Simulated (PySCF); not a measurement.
C$_{2}$H$_{11}$FSSi$_{4}$

Input

```
{"job": {"kind": "nmr", "xc": "PBE0", "basis": "pcSseg-1"}, "charge": 0, "multiplicity": 1}
F     -1.314057    -0.260040     1.968681
C     -0.876077    -0.362641     0.620969
Si     0.036425    -2.039707     0.495925
C     -2.130043    -0.255295    -0.279307
Si    -2.112437     1.603022    -0.794836
Si    -0.047651     1.377374     0.259338
S      1.642637     1.343883    -1.101270
Si     3.259854     0.438636    -0.024661
H      1.135607    -2.031685     1.460707
H      0.516599    -2.156157    -0.881885
H     -0.916211    -3.104849     0.802157
H     -2.028913    -0.917154    -1.139687
H     -3.011007    -0.586554     0.268660
H     -3.144541     2.402009    -0.125930
H     -2.256094     1.802262    -2.239578
H      0.475787     1.938400     1.507560
H      3.243549    -0.990505    -0.304481
H      3.075241     0.709535     1.395711
H      4.441530     1.098716    -0.555649
```

Launched as:

```sh
OMP_NUM_THREADS=1 python probes_run.py task.json out
```

Geometry: GFN2-xTB.

These are results of PBE0/pcSseg-1, SCF density, gas phase, non-relativistic in PySCF 2.14.0, not measurements.

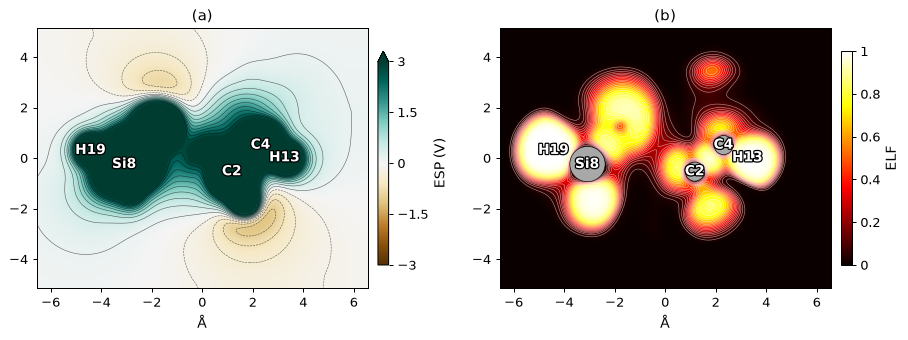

Figure 1. (a) molecular electrostatic potential; (b) ELF on the plane of atoms C2, C4 and H13. Grey discs cover the atomic cores in the ELF map.

> What does the map show?

Atoms in the plane: C, Si and H.
C–C (1.55 Å): the ELF peaks at about 0.95 between the atoms (localised, covalent bonding).
C–H (1.09 Å): the ELF climbs to about 1 towards the hydrogen, as it does in any bond to H (an ordinary covalent bond to hydrogen).
The ELF also peaks beside F1 and S7, away from the bonds: lone-pair regions.
In this plane, outside the dense part of the molecule, the potential is most negative (−1.1 V) near F1, which lies off the plane.

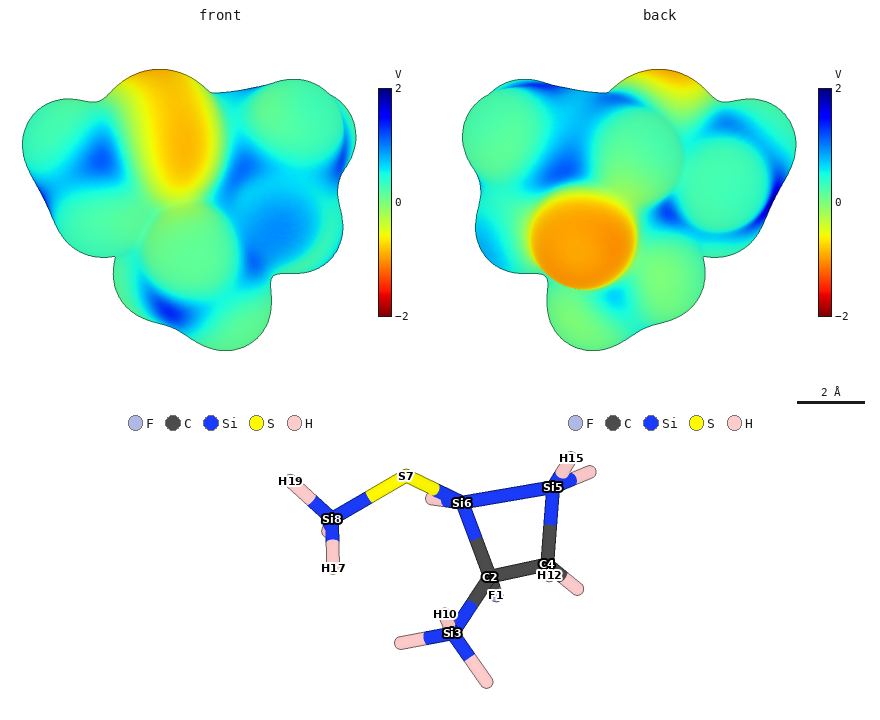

Figure 2. The molecular electrostatic potential painted on the density surface at 0.002 e/bohr³, seen from the front and from behind; the colour scale runs from red (negative) to blue (positive). The bare structure is drawn below in the same view.

> Which sites attract a positive test charge, and which a negative one?

A positive charge is drawn to the negative regions and a negative charge to the positive ones. The most negative region (about −1.0 V) lies over F1, the most positive (about +1.6 V) over Si8.

> What dipole moment does the calculation give?

Its dipole moment is 0.59 D.

Time and hardware: the PBE0/pcSseg-1 NMR shielding run behind this (19 atoms in its input) took 62 s (wall time) on one thread of Arm Neoverse V2, with a peak memory of 1.1 GiB. The host was shared with other jobs.
